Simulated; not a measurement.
# K: which structure is lowest, part 2 of 3

2 trial structures of K are relaxed, then compared.

DFT r2SCAN, scalar-relativistic, plane waves, PAW.

**6. Relaxing cell and atoms (candidate B)**

input.yaml reads:

```yaml
crystal:
  lattice:
    - [2.9202873343, 1.6860286786, 5.4153227392]
    - [-2.9202873343, 1.6860286786, 5.4153227392]
    - [0.0, -3.3720573571, 5.4153227392]
  atoms:
    - { symbol: K, position: [0.22754, 0.22754, 0.22754] }
    - { symbol: K, position: [0.77246, 0.77246, 0.77246] }
basis:
  ecutwfc: 500
kpoints:
  mp_grid: { grid: [12, 12, 12] }
hamiltonian:
  xc: r2scan
scf:
  occupations: { method: gaussian, width: 0.1 }
output:
  forces: true
  stress: true
  eigenvalues: true
relax:
  adjacent_minimum: "off"
  f_tol: 0.01
  max_steps: 80
  cell: { stress_tol: 0.05 }
```

Output:

```text
Warning: RAYON_NUM_THREADS=1 ignored (pool sized by the plan → 1); use --threads N
Engine: dft, aarch64-unknown-linux-gnu
Pseudopotentials: kind: paw
Pseudopotential: K, paw, valence charge 9, recommended cutoff 500 eV (meta_gga), K.paw
Functional definition: r2SCAN
  parameter k0 = 0.174
  parameter k1 = 0.065
  parameter a1 = 4.9479
  exchange = r2scan_x(k0 = k0, k1 = k1, a1 = a1)
  correlation = r2scan_c
Crystal: 2 atoms, lattice volume = 159.980 Å³
Basis set: ecut = 500 eV, 4111 PW (Γ), exchange–correlation on 192×192×192 points (64 copies of the dense FFT grid, shifted against one another)
Bands: 13, of which v1, the nominal top of the filled ones, is band 9 counted from 1 (8 counted from 0)
Symmetry: 12 space group operations
Space group: R-3m (ITA 166), of the structure as read, at distance tolerance 5.4e-5 Å
k-points: 189 of 1728
Non-local potential: K, projectors of the file, l = 0: 3, l = 1: 2, l = 2: 2
PAW form: soft (Blöchl's): semilocal exchange-correlation on the pseudo side does not see the compensation charge
PAW frozen core: K, regenerated for the run's functional (the file was generated under x = pbe(κ = 0.804, μ = 0.2195149727645171), c = pbe(β = 0.06672455060314922))
PAW one-centre angular grid: K, 302 points (default); XC on 160 Gauss nodes
Initial density: superposition of atomic densities (neutral atoms: chi_scale 0, normalization atom), corrected by the library's trained network
Initial wavefunctions: pseudopotential atomic-orbital guess
Functional: x = r2scan, c = r2scan; τ floored in thin density (d = 2e-4 eV/Å³)
SCF iter   1: F=—  HF=-3084.624481 eV  |F-HF|=—  |Δ(HF+E_count)|=         —  Δρ=2.72e-3  dr2=2.05e-2  dr2_τ=2.99e-4  ethr=1.77e-3  ⟨swp⟩=6.1  Hψ=15440  notcnv=0
preconditioner: auto → Kerker (q_TF=auto, 1.896 Å⁻¹)  [metal: Δε(μ)=0.020 eV  Ē_g=2.720 eV  σ=0.100 eV  W_gap=0.11  n_scr=14 (ndim 8)  ℏωp=4.2 eV  f_vac=0.000  D(μ)=1.50/eV (n_scr^D=2)]
SCF iter   2: F=—  HF=-3084.625345 eV  |F-HF|=—  |Δ(HF+E_count)|=   8.64e-4  Δρ=1.63e-3  dr2=1.27e-2  dr2_τ=7.17e-5  ethr=1.14e-4  ⟨swp⟩=2.0  Hψ=4861  notcnv=0
SCF iter   3: F=—  HF=-3084.627619 eV  |F-HF|=—  |Δ(HF+E_count)|=   2.27e-3  Δρ=5.94e-4  dr2=2.37e-3  dr2_τ=2.72e-5  ethr=7.05e-5  ⟨swp⟩=3.0  Hψ=4530  notcnv=0
SCF iter   4: F=—  HF=-3084.627271 eV  |F-HF|=—  |Δ(HF+E_count)|=   3.48e-4  Δρ=1.46e-4  dr2=6.19e-5  dr2_τ=2.59e-6  ethr=1.32e-5  ⟨swp⟩=2.9  Hψ=3842  notcnv=0
SCF iter   5: F=—  HF=-3084.627286 eV  |F-HF|=—  |Δ(HF+E_count)|=   1.52e-5  Δρ=4.54e-5  dr2=5.68e-6  dr2_τ=2.68e-7  ethr=3.44e-7  ⟨swp⟩=2.5  Hψ=3887  notcnv=0
SCF iter   6: F=—  HF=-3084.627295 eV  |F-HF|=—  |Δ(HF+E_count)|=   9.03e-6  Δρ=1.61e-5  dr2=1.49e-6  dr2_τ=6.27e-9  ethr=3.16e-8  ⟨swp⟩=2.3  Hψ=3819  notcnv=0
SCF iter   7: F=—  HF=-3084.627296 eV  |F-HF|=—  |Δ(HF+E_count)|=   8.46e-7  Δρ=6.75e-6  dr2=2.95e-7  dr2_τ=2.60e-9  ethr=8.27e-9  ⟨swp⟩=2.0  Hψ=3496  notcnv=0
SCF iter   8: F=-3084.627296 eV  HF=-3084.627296 eV  |F-HF|=7.62e-9  |Δ(HF+E_count)|=   1.59e-8  Δρ=1.58e-6  dr2=7.45e-9  dr2_τ=2.27e-10  ethr=5.56e-10  ⟨swp⟩=5.4  Hψ=12079  notcnv=0
SCF 1 converged in 8 iterations: F = -3084.627296 eV  dr2 = 7.45e-9
relax step   1: F+E_penalty+E_count = -3084.62729600 eV  Δ(F+E_penalty+E_count) = +0.000e0 eV  max|allowed force component| = 3.417e-1 eV/Å  Δτ_max = 0.0000 Å  P = +0.085 GPa  Ω = 159.980 Å³  (8 SCF iters, dr2 threshold 1.00e-7 eV, accepted)
Crystal: 2 atoms, lattice volume = 158.475 Å³
Basis set: ecut = 500 eV, 4039 PW (Γ), exchange–correlation on 192×192×192 points (64 copies of the dense FFT grid, shifted against one another)
Initial density: handed on by an earlier stage of this run
Initial wavefunctions: those handed on with the density
iter 1 solved again at ethr=7.81e-6 eV; its pass at ethr=3.10e-3 eV (dr2=1.40e-3 eV) is discarded
SCF iter   1: F=—  HF=-3084.710209 eV  |F-HF|=—  |Δ(HF+E_count)|=         —  Δρ=9.31e-4  dr2=1.44e-3  dr2_τ=3.44e-1  ethr=7.81e-6  ⟨swp⟩=3.0  Hψ=20449  notcnv=0
preconditioner: auto → Kerker (q_TF=auto, 1.899 Å⁻¹)  [metal: Δε(μ)=0.016 eV  Ē_g=2.690 eV  σ=0.100 eV  W_gap=0.09  n_scr=14 (ndim 8)  ℏωp=4.2 eV  f_vac=0.000  D(μ)=1.49/eV (n_scr^D=8)]
SCF iter   2: F=—  HF=-3084.667504 eV  |F-HF|=—  |Δ(HF+E_count)|=   4.27e-2  Δρ=4.59e-4  dr2=2.29e-4  dr2_τ=5.47e-5  ethr=7.81e-6  ⟨swp⟩=3.0  Hψ=5179  notcnv=0
SCF iter   3: F=—  HF=-3084.668010 eV  |F-HF|=—  |Δ(HF+E_count)|=   5.06e-4  Δρ=2.43e-4  dr2=9.82e-5  dr2_τ=5.85e-6  ethr=1.27e-6  ⟨swp⟩=2.9  Hψ=4222  notcnv=0
SCF iter   4: F=—  HF=-3084.668046 eV  |F-HF|=—  |Δ(HF+E_count)|=   3.66e-5  Δρ=4.97e-5  dr2=1.75e-5  dr2_τ=1.90e-7  ethr=5.46e-7  ⟨swp⟩=2.9  Hψ=4182  notcnv=0
SCF iter   5: F=—  HF=-3084.668047 eV  |F-HF|=—  |Δ(HF+E_count)|=   8.70e-7  Δρ=4.76e-5  dr2=2.62e-6  dr2_τ=3.86e-7  ethr=9.72e-8  ⟨swp⟩=2.8  Hψ=3808  notcnv=0
SCF iter   6: F=—  HF=-3084.668049 eV  |F-HF|=—  |Δ(HF+E_count)|=   1.45e-6  Δρ=1.94e-5  dr2=5.44e-7  dr2_τ=6.92e-8  ethr=1.46e-8  ⟨swp⟩=2.1  Hψ=3493  notcnv=0
SCF iter   7: F=—  HF=-3084.668049 eV  |F-HF|=—  |Δ(HF+E_count)|=   7.24e-7  Δρ=1.11e-5  dr2=2.50e-7  dr2_τ=1.87e-8  ethr=1.11e-9  ⟨swp⟩=5.7  Hψ=13094  notcnv=0
SCF iter   8: F=-3084.668050 eV  HF=-3084.668050 eV  |F-HF|=5.12e-8  |Δ(HF+E_count)|=   1.77e-7  Δρ=6.25e-6  dr2=7.84e-8  dr2_τ=6.09e-9  ethr=1.11e-9  ⟨swp⟩=4.9  Hψ=10697  notcnv=0
SCF 2 converged in 8 iterations: F = -3084.668050 eV  dr2 = 7.84e-8
relax step   2: F+E_penalty+E_count = -3084.66804971 eV  Δ(F+E_penalty+E_count) = -4.075e-2 eV  max|allowed force component| = 2.920e-1 eV/Å  Δτ_max = 0.0654 Å  P = +0.077 GPa  Ω = 158.475 Å³  energy of the carried Pulay correction = +3.228e-5 eV  (8 SCF iters, dr2 threshold 2.00e-7 eV, accepted)
Crystal: 2 atoms, lattice volume = 156.576 Å³
Basis set: ecut = 500 eV, 3997 PW (Γ), exchange–correlation on 192×192×192 points (64 copies of the dense FFT grid, shifted against one another)
iter 1 solved again at ethr=6.32e-5 eV; its pass at ethr=3.10e-3 eV (dr2=1.14e-2 eV) is discarded
SCF iter   1: F=—  HF=-3084.914063 eV  |F-HF|=—  |Δ(HF+E_count)|=         —  Δρ=2.59e-3  dr2=1.18e-2  dr2_τ=2.96e0  ethr=6.32e-5  ⟨swp⟩=1.3  Hψ=20403  notcnv=0
preconditioner: auto → Kerker (q_TF=auto, 1.902 Å⁻¹)  [metal: Δε(μ)=0.035 eV  Ē_g=2.716 eV  σ=0.100 eV  W_gap=0.19  n_scr=14 (ndim 8)  ℏωp=4.2 eV  f_vac=0.000  D(μ)=1.44/eV (n_scr^D=2)]
SCF iter   2: F=—  HF=-3084.747885 eV  |F-HF|=—  |Δ(HF+E_count)|=   1.66e-1  Δρ=1.69e-3  dr2=6.59e-3  dr2_τ=7.77e-4  ethr=6.32e-5  ⟨swp⟩=4.1  Hψ=7189  notcnv=0
SCF iter   3: F=—  HF=-3084.748736 eV  |F-HF|=—  |Δ(HF+E_count)|=   8.51e-4  Δρ=1.17e-3  dr2=4.09e-3  dr2_τ=1.04e-4  ethr=3.66e-5  ⟨swp⟩=1.0  Hψ=2473  notcnv=0
SCF iter   4: F=—  HF=-3084.748498 eV  |F-HF|=—  |Δ(HF+E_count)|=   2.38e-4  Δρ=3.97e-4  dr2=1.10e-3  dr2_τ=1.83e-5  ethr=2.27e-5  ⟨swp⟩=2.0  Hψ=3790  notcnv=0
SCF iter   5: F=—  HF=-3084.748483 eV  |F-HF|=—  |Δ(HF+E_count)|=   1.50e-5  Δρ=1.27e-4  dr2=8.72e-5  dr2_τ=1.91e-6  ethr=6.12e-6  ⟨swp⟩=2.5  Hψ=3701  notcnv=0
SCF iter   6: F=—  HF=-3084.748497 eV  |F-HF|=—  |Δ(HF+E_count)|=   1.40e-5  Δρ=5.55e-5  dr2=1.33e-5  dr2_τ=3.37e-7  ethr=4.84e-7  ⟨swp⟩=2.9  Hψ=3802  notcnv=0
SCF iter   7: F=—  HF=-3084.748496 eV  |F-HF|=—  |Δ(HF+E_count)|=   1.17e-6  Δρ=2.15e-5  dr2=1.86e-6  dr2_τ=4.06e-8  ethr=7.37e-8  ⟨swp⟩=2.4  Hψ=3653  notcnv=0
SCF iter   8: F=—  HF=-3084.748495 eV  |F-HF|=—  |Δ(HF+E_count)|=   2.06e-7  Δρ=1.38e-5  dr2=7.03e-7  dr2_τ=1.86e-8  ethr=1.03e-8  ⟨swp⟩=1.3  Hψ=2526  notcnv=0
SCF iter   9: F=—  HF=-3084.748495 eV  |F-HF|=—  |Δ(HF+E_count)|=   6.20e-8  Δρ=7.81e-6  dr2=2.20e-7  dr2_τ=5.85e-9  ethr=3.90e-9  ⟨swp⟩=1.4  Hψ=2954  notcnv=0
SCF iter  10: F=-3084.748495 eV  HF=-3084.748495 eV  |F-HF|=2.18e-11  |Δ(HF+E_count)|=   2.88e-8  Δρ=5.85e-7  dr2=1.41e-9  dr2_τ=7.38e-11  ethr=1.11e-9  ⟨swp⟩=5.3  Hψ=12278  notcnv=0
SCF 3 converged in 10 iterations: F = -3084.748495 eV  dr2 = 1.41e-9
relax step   3: F+E_penalty+E_count = -3084.74849535 eV  Δ(F+E_penalty+E_count) = -8.045e-2 eV  max|allowed force component| = 1.113e-1 eV/Å  Δτ_max = 0.1949 Å  P = +0.049 GPa  Ω = 156.576 Å³  energy of the carried Pulay correction = +7.344e-5 eV  (10 SCF iters, dr2 threshold 2.00e-7 eV, accepted)
[... from here on, the SCF cycles and remarks between the steps are left out ...]
relax step   4: F+E_penalty+E_count = -3084.76548869 eV  Δ(F+E_penalty+E_count) = -1.699e-2 eV  max|allowed force component| = 4.516e-2 eV/Å  Δτ_max = 0.1443 Å  P = +0.059 GPa  Ω = 155.473 Å³  energy of the carried Pulay correction = +9.757e-5 eV  (7 SCF iters, dr2 threshold 2.00e-7 eV, accepted)
relax step   5: F+E_penalty+E_count = -3084.79222157 eV  Δ(F+E_penalty+E_count) = -2.673e-2 eV  max|allowed force component| = 1.765e-2 eV/Å  Δτ_max = 0.0262 Å  P = +0.068 GPa  Ω = 154.285 Å³  energy of the carried Pulay correction = +1.237e-4 eV  (8 SCF iters, dr2 threshold 2.00e-7 eV, accepted)
relax step   6: F+E_penalty+E_count = -3084.80046983 eV  Δ(F+E_penalty+E_count) = -8.248e-3 eV  max|allowed force component| = 4.365e-2 eV/Å  Δτ_max = 0.0189 Å  P = +0.052 GPa  Ω = 154.862 Å³  energy of the carried Pulay correction = +1.110e-4 eV  (6 SCF iters, dr2 threshold 2.00e-7 eV, accepted)
relax step   7: F+E_penalty+E_count = -3084.82815904 eV  Δ(F+E_penalty+E_count) = -2.769e-2 eV  max|allowed force component| = 3.046e-2 eV/Å  Δτ_max = 0.0109 Å  P = +0.012 GPa  Ω = 156.210 Å³  energy of the carried Pulay correction = +8.142e-5 eV  (7 SCF iters, dr2 threshold 2.00e-7 eV, accepted)
relax step   8: F+E_penalty+E_count = -3084.85739193 eV  Δ(F+E_penalty+E_count) = -2.923e-2 eV  max|allowed force component| = 2.595e-2 eV/Å  Δτ_max = 0.0039 Å  P = -0.006 GPa  Ω = 156.448 Å³  energy of the carried Pulay correction = +7.622e-5 eV  (7 SCF iters, dr2 threshold 2.00e-7 eV, accepted)
relax step   9: F+E_penalty+E_count = -3084.88819246 eV  Δ(F+E_penalty+E_count) = -3.080e-2 eV  max|allowed force component| = 5.539e-3 eV/Å  Δτ_max = 0.0139 Å  P = +0.005 GPa  Ω = 155.020 Å³  energy of the carried Pulay correction = +1.075e-4 eV  (7 SCF iters, dr2 threshold 2.00e-7 eV, accepted)
relax step  10: F+E_penalty+E_count = -3084.91727425 eV  Δ(F+E_penalty+E_count) = -2.908e-2 eV  max|allowed force component| = 8.051e-4 eV/Å  Δτ_max = 0.0032 Å  P = +0.035 GPa  Ω = 152.424 Å³  energy of the carried Pulay correction = +1.652e-4 eV  (6 SCF iters, dr2 threshold 2.00e-7 eV, accepted)
relax step  11: F+E_penalty+E_count = -3084.93839421 eV  Δ(F+E_penalty+E_count) = -2.112e-2 eV  max|allowed force component| = 1.965e-4 eV/Å  Δτ_max = 0.0007 Å  P = +0.065 GPa  Ω = 149.520 Å³  energy of the carried Pulay correction = +2.308e-4 eV  (7 SCF iters, dr2 threshold 2.00e-7 eV, accepted)
relax step  12: F+E_penalty+E_count = -3084.94508247 eV  Δ(F+E_penalty+E_count) = -6.688e-3 eV  max|allowed force component| = 1.917e-3 eV/Å  Δτ_max = 0.0014 Å  P = -0.014 GPa  Ω = 150.367 Å³  energy of the carried Pulay correction = +2.115e-4 eV  (6 SCF iters, dr2 threshold 2.00e-7 eV, accepted)
relax step  13: F+E_penalty+E_count = -3084.95624985 eV  Δ(F+E_penalty+E_count) = -1.117e-2 eV  max|allowed force component| = 1.899e-3 eV/Å  Δτ_max = 0.0000 Å  P = +0.077 GPa  Ω = 150.367 Å³  stress off target by 2.51e-1 GPa  SCF on the basis re-selected at this cell (its energy is not comparable with the rows above)  (8 SCF iters)
relax step  14: F+E_penalty+E_count = -3084.95935176 eV  Δ(F+E_penalty+E_count) = -3.102e-3 eV  max|allowed force component| = 4.350e-4 eV/Å  Δτ_max = 0.0010 Å  P = +0.051 GPa  Ω = 151.359 Å³  energy of the carried Pulay correction = -2.399e-5 eV  (6 SCF iters, dr2 threshold 1.58e-7 eV, accepted)
relax step  15: F+E_penalty+E_count = -3084.96105755 eV  Δ(F+E_penalty+E_count) = -1.706e-3 eV  max|allowed force component| = 5.050e-4 eV/Å  Δτ_max = 0.0001 Å  P = +0.011 GPa  Ω = 153.055 Å³  energy of the carried Pulay correction = -6.428e-5 eV  (8 SCF iters, dr2 threshold 5.96e-8 eV, accepted)
Basis set: ecut = 500 eV, 3845 PW (Γ), exchange–correlation on 256×256×256 points (64 copies of the dense FFT grid, shifted against one another)
iter 1 solved again at ethr=2.67e-9 eV; its pass at ethr=3.10e-3 eV (dr2=4.81e-7 eV) is discarded
SCF iter   1: F=—  HF=-3084.961156 eV  |F-HF|=—  |Δ(HF+E_count)|=         —  Δρ=3.31e-5  dr2=1.63e-7  dr2_τ=8.59e-7  ethr=2.67e-9  ⟨swp⟩=4.5  Hψ=24356  notcnv=0
preconditioner: auto → Kerker (q_TF=auto, 1.910 Å⁻¹)  [metal: Δε(μ)=0.022 eV  Ē_g=2.743 eV  σ=0.100 eV  W_gap=0.12  n_scr=22 (ndim 8)  ℏωp=4.2 eV  f_vac=0.000  D(μ)=1.38/eV (n_scr^D=2)]
SCF iter   2: F=—  HF=-3084.961157 eV  |F-HF|=—  |Δ(HF+E_count)|=   6.36e-7  Δρ=1.75e-5  dr2=4.94e-8  dr2_τ=6.20e-8  ethr=9.05e-10  ⟨swp⟩=2.0  Hψ=3999  notcnv=0
SCF iter   3: F=—  HF=-3084.961157 eV  |F-HF|=—  |Δ(HF+E_count)|=   1.97e-7  Δρ=8.28e-7  dr2=1.59e-9  dr2_τ=1.86e-10  ethr=2.75e-10  ⟨swp⟩=2.0  Hψ=4209  notcnv=0
SCF iter   4: F=—  HF=-3084.961157 eV  |F-HF|=—  |Δ(HF+E_count)|=   2.20e-9  Δρ=2.27e-7  dr2=2.29e-10  dr2_τ=1.39e-11  ethr=8.81e-12  ⟨swp⟩=2.0  Hψ=3833  notcnv=0
SCF iter   5: F=—  HF=-3084.961157 eV  |F-HF|=—  |Δ(HF+E_count)|=  2.22e-10  Δρ=1.21e-7  dr2=6.22e-11  dr2_τ=1.67e-12  ethr=1.27e-12  ⟨swp⟩=2.8  Hψ=3839  notcnv=0
SCF iter   6: F=-3084.961157 eV  HF=-3084.961157 eV  |F-HF|=1.77e-11  |Δ(HF+E_count)|=  1.64e-10  Δρ=4.47e-8  dr2=7.13e-12  dr2_τ=2.41e-13  ethr=1.00e-12  ⟨swp⟩=5.9  Hψ=10239  notcnv=0
SCF 16 converged in 6 iterations: F = -3084.961157 eV  dr2 = 7.13e-12
relax step  16: F+E_penalty+E_count = -3084.96115714 eV  Δ(F+E_penalty+E_count) = -9.959e-5 eV  max|allowed force component| = 5.042e-4 eV/Å  Δτ_max = 0.0000 Å  P = +0.011 GPa  Ω = 153.055 Å³  stress off target by 1.15e-2 GPa  SCF on the basis re-selected at this cell (its energy is not comparable with the rows above)  (6 SCF iters)
basis re-selected at this cell: Δ(F+E_penalty+E_count) = -9.959e-5 eV, ΔP = +0.000 GPa vs the last step (what re-selecting the basis moved, of the pressure what is left beyond the Pulay correction that the steps carried, after the strain that the cell walked since its last selection, with what the two solves' SCF thresholds leave and, on support functions, any second-order correction that the steps lacked; it is no measure of the basis error at this ecutwfc). The dense FFT grid was sized anew with the basis: this SCF ran on 64×64×64 points, the steps before it on 60×60×60, so part of this shift can come from that change (see relax.cell in the input reference). This SCF's stress stands 1.15e-2 GPa from its target on what of the cell is left free (relax.cell.stress_tol is 5.00e-2 GPa) and its largest allowed force component is 5.04e-4 eV/Å (relax.f_tol is 1.00e-2 eV/Å): within both
SCF converged after 6 iterations
Free energy (F): -3084.961157 eV
Harris-Foulkes:  -3084.961157 eV  (|F-HF|=1.77e-11)
Internal energy: -3084.954246 eV  (E = F + TS)
E sigma→0 (E₀):  -3084.957701 eV
Entropy (-TS):   -0.006912 eV (-3.456 meV/atom)
Fermi energy:    1.649214 eV
--- Per-component energies (eV) ---
  E_band       = -301.983827
  E_kinetic    = 504.318782
  E_local      = -1525.578146  (includes V_loc(G=0)·N_el)
  E_nonlocal   = 25.525769
  E_hartree    = 544.861284
  E_xc         = -264.420619
  E_vxc        = -368.006074  (∫ρ·V_xc dr)
  E_paw        = -1575.787994  (= ΣΔE_a)
  E_vpaw       = -50.336152  (= ΣTr[D̂ρ^β])
  E_aug_tail   = -0.000004  (compensation charges beyond the density's cutoff)
  E_vtau       = 22.369443  (kinetic-family band-sum trace: ∫τ·v_τ [+ j·A + Jᵃ·Aᵃ] dr)
  E_ewald      = -793.480948
  E_core_change = -0.392370  (= ΣΔE_core)
  E_smearing   = -0.006912  (= −TS)
  E_closure    = -0.000000  (closes the sum)
  Σ components = -3084.961157   (vs F -3084.961157, Δ=0.00e0)
--- Forces (eV/Å), atoms counted from 1 ---
  atom   1  K      0.00000000    -0.00000000    -0.00050418
  atom   2  K     -0.00000000     0.00000000     0.00050418
  max |Σ_I F_I| component: 1.08e-19 eV/Å
--- Stress (GPa, compression-positive) ---
        0.011549      -0.000000       0.000000
       -0.000000       0.011549      -0.000000
        0.000000      -0.000000       0.009694
  P = ⅓ Tr σ = 0.0109 GPa (0.109 kbar)
--- Band table (eV; the first three rows and the last of 189) ---
  k-point 0: bands = ["-31.9491", "-31.9457", "-14.6856", "-14.6324", "-14.6324", "-14.6241", "-14.6239", "-14.6239", "-0.5986", "2.1178", "2.1379", "6.0215", "6.0215"]
  k-point 1: bands = ["-31.9489", "-31.9457", "-14.6841", "-14.6353", "-14.6330", "-14.6272", "-14.6248", "-14.6247", "-0.5212", "2.0552", "2.3204", "5.7372", "6.0474"]
  k-point 2: bands = ["-31.9483", "-31.9454", "-14.6799", "-14.6432", "-14.6362", "-14.6346", "-14.6272", "-14.6267", "-0.2918", "2.0990", "2.6307", "5.1048", "5.5607"]
  k-point 188: bands = ["-31.9474", "-31.9474", "-14.6551", "-14.6550", "-14.6282", "-14.6282", "-14.6282", "-14.6282", "0.1461", "0.1468", "4.6338", "4.6355", "6.3117"]
--- Relaxed structure (14 steps of the walk, 14 accepted, 2 SCFs on fresh bases) ---
  F+E_penalty+E_count = -3084.96115714 eV   max|allowed force component| = 5.042e-4 eV/Å   (the final SCF, on the basis selected at the relaxed cell)
  cell:  # Å, volume = 153.0550 Å³
    - [2.3855395544240876, 1.3772919039331422, 7.763966246768502]
    - [-2.3855395544240876, 1.3772919039331422, 7.763966246768502]
    - [-2.0450933037865093e-33, -2.754583807794598, 7.763966246781218]
  atoms:
    - { symbol: K, position: [0.25002370689045617, 0.25002370689045617, 0.2500237068904561] }
    - { symbol: K, position: [0.7499762931095441, 0.7499762931095441, 0.7499762931095441] }
```

Wall time 13 min (1 thread of an Arm CPU, shared host); peak memory 1.8 GiB.

The steps of the relaxation:

| step | E - E(step 1) (eV/cell) | largest force component (eV/Å) | pressure (GPa) | volume (Å³) |
| --- | --- | --- | --- | --- |
| 1 | 0.0000 | 0.3417 | 0.08 | 159.98 |
| 2 | -0.0408 | 0.2920 | 0.08 | 158.47 |
| 3 | -0.1212 | 0.1113 | 0.05 | 156.58 |
| 4 | -0.1382 | 0.0452 | 0.06 | 155.47 |
| 5 | -0.1649 | 0.0177 | 0.07 | 154.29 |
| 6 | -0.1732 | 0.0436 | 0.05 | 154.86 |
| 7 | -0.2009 | 0.0305 | 0.01 | 156.21 |
| 8 | -0.2301 | 0.0260 | -0.01 | 156.45 |
| 9 | -0.2609 | 0.0055 | 0.00 | 155.02 |
| 10 | -0.2900 | 0.0008 | 0.04 | 152.42 |
| 11 | -0.3111 | 0.0002 | 0.07 | 149.52 |
| 12 | -0.3178 | 0.0019 | -0.01 | 150.37 |
| 13 | -0.3290 | 0.0019 | 0.08 | 150.37 |
| 14 | -0.3321 | 0.0004 | 0.05 | 151.36 |
| 15 | -0.3338 | 0.0005 | 0.01 | 153.05 |
| 16 | -0.3339 | 0.0005 | 0.01 | 153.05 |

Step 1 is the start. Steps 13, 16 each repeat the geometry before them on a plane-wave basis chosen anew, so the energy can jump there without any move.

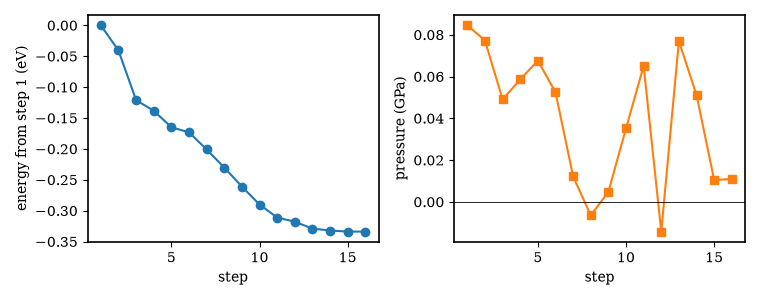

Energy and pressure along the relaxation.

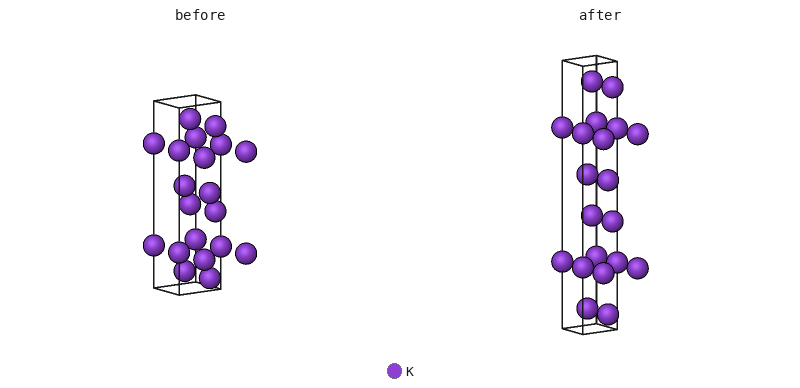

Before and after, at one scale.

Lengths and angles in the start's conventional setting:

|  | before | after | change |
| --- | --- | --- | --- |
| a (Å) | 5.841 | 4.771 | -18.3 % |
| b (Å) | 5.841 | 4.771 | -18.3 % |
| c (Å) | 16.246 | 23.292 | +43.4 % |
| volume (Å³/atom) | 79.99 | 76.53 | -4.3 % |
| shortest distance (Å) | 3.909 | 4.759 | +21.7 % |
| space group (0.01 Å) | R-3m | R-3m | same |

The run keeps the 12 symmetry operations of the start, so it could not have lowered the symmetry.

(Part 2 of 3 ends here.)
